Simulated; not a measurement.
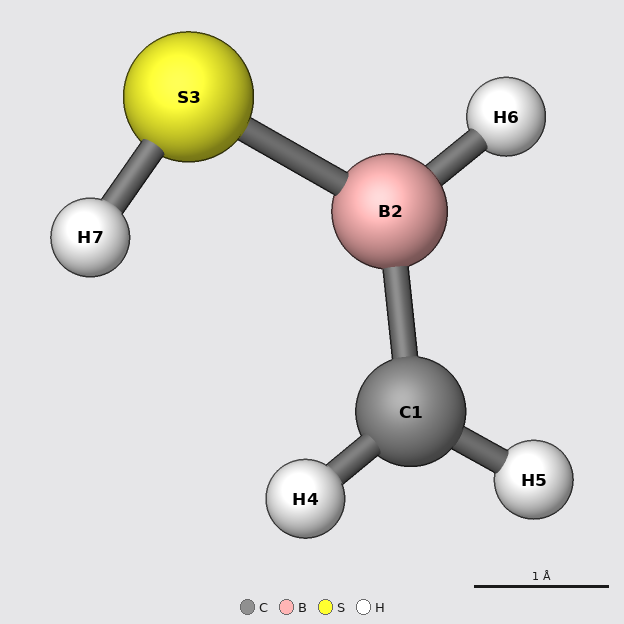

The atoms are numbered. Charge 0, doublet. The computed structure is the end point of a PBE0-D4/def2-TZVP optimisation. No frequency run is at hand to confirm it as a minimum.

**What is the geometry at B2?**

B2 has 3 neighbours (C1 at 1.52, S3 at 1.79, H6 at 1.19 Å); the arrangement is trigonal planar.

**What is the geometry at S3?**

S3 has 2 neighbours (B2 at 1.79, H7 at 1.35 Å); the arrangement is bent.

**How are the neighbours of atom 1 arranged?**

C1 has 3 neighbours (B2 at 1.52, H4 at 1.09, H5 at 1.09 Å); the arrangement is trigonal planar.

Time and hardware: the PBE0-D4/def2-TZVP run behind this (7 atoms in its input) took 12 s of wall time on 2 threads of Arm Neoverse V2. The host was shared with other jobs. The program was a development build.
